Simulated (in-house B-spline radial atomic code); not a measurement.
The closed-shell system Fr⁷⁵⁺, [Ne] 3s2. All runs are linear response, scalar-relativistic (spin-free X2C), without spin-orbit coupling, computed with an in-house B-spline radial code. Wanted, and plotted below: the lowest ¹P (full response) and ³P (Tamm-Dancoff) excitations, 3s→3p, by B3LYP, LC-wPBE, PBE, TDHF, exchange-only LDA and wB97X.

The ¹P energy runs from 821.6 eV (TDHF) to 831.3 eV (LC-wPBE), the ³P energy from 752.5 eV (TDHF) to 763.7 eV (LC-wPBE). The gap between the two (full singlet less Tamm-Dancoff triplet) is smallest for wB97X (67.2 eV) and largest for B3LYP (69.6 eV).

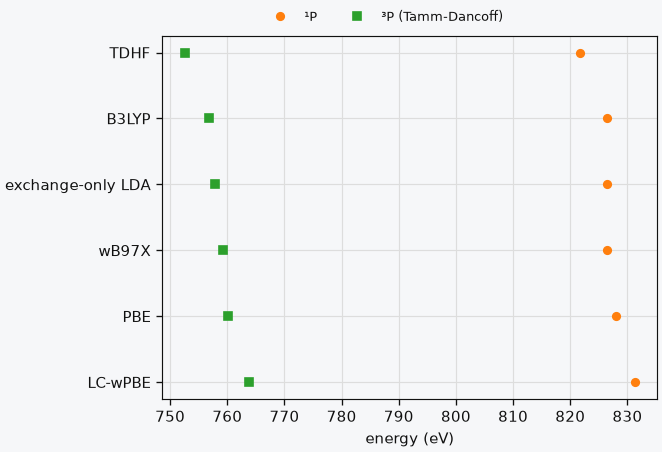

Cost: 6 timed runs behind this took 0.1 to 0.3 s of wall time each (median 0.2 s), on one thread of AMD EPYC 9R45 (Zen 5). The hosts were shared with other jobs, which can slow a run.
